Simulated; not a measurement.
# Al2In3As5: the cost of one run

Computed with an electronic-structure code (DFT PBE, scalar-relativistic, plane waves, PAW, unless a step's input says otherwise).

### Step 1. Starting point

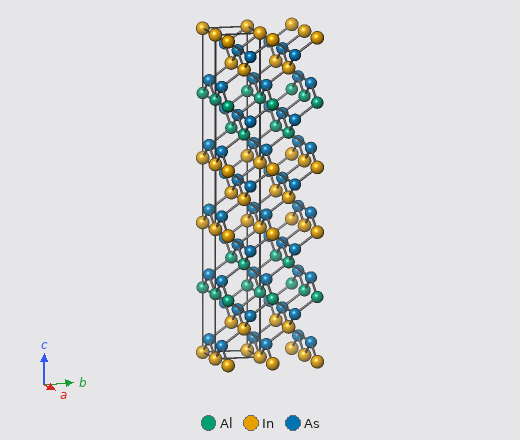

The starting structure, seen slightly off an axis (aluminium teal, indium amber, arsenic blue). 2×2×1 cells are drawn. Atoms on the faces are drawn again on the opposite ones. The cell drawn here is the conventional one.

Structure file:

```
Al In As
1.0
    -2.00247    2.00247   14.15960
     2.00247   -2.00247   14.15960
     2.00247    2.00247  -14.15960
Al In As
2 3 5
Direct
  0.20000 0.20000 0.00000
  0.80000 0.80000 0.00000
  0.60000 0.60000 0.00000
  0.40000 0.40000 0.00000
  0.00000 0.00000 0.00000
  0.25000 0.75000 0.50000
  0.85000 0.35000 0.50000
  0.45000 0.95000 0.50000
  0.05000 0.55000 0.50000
  0.65000 0.15000 0.50000
```

The start is an ordering of an alloy on its end members' structure types: elements ordered on the sites of the AlAs type, Al/In on Al (I-4m2, No. 119).

### Step 2. A first look at the guess

File input.yaml:

```yaml
crystal:
  lattice:
    - [-2.00246916, 2.00246916, 14.15959525]
    - [2.00246916, -2.00246916, 14.15959525]
    - [2.00246916, 2.00246916, -14.15959525]
  atoms:
    - { symbol: Al, position: [0.2, 0.2, 0.0] }
    - { symbol: Al, position: [0.8, 0.8, 0.0] }
    - { symbol: In, position: [0.6, 0.6, 0.0] }
    - { symbol: In, position: [0.4, 0.4, 0.0] }
    - { symbol: In, position: [0.0, 0.0, 0.0] }
    - { symbol: As, position: [0.25, 0.75, 0.5] }
    - { symbol: As, position: [0.85, 0.35, 0.5] }
    - { symbol: As, position: [0.45, 0.95, 0.5] }
    - { symbol: As, position: [0.05, 0.55, 0.5] }
    - { symbol: As, position: [0.65, 0.15, 0.5] }
basis:
  ecutwfc: 420
kpoints:
  mp_grid: { grid: [6, 6, 6] }
hamiltonian:
  xc: pbe
scf:
  occupations: { method: gaussian, width: 0.1 }
  lower_state_search: "off"
output:
  forces: true
  stress: true
  eigenvalues: true
```

Run with:

```bash
dft run input.yaml --threads 4 --pin off --max-ram 8192MiB --backend cpu --events-out ev --progress --plain --runs-dir out
```

**Question.** How long does this run take on 4 threads of AMD EPYC (Zen 3), shared host, and how much memory does it need?

About 21 s, with a peak of 0.83 GiB.
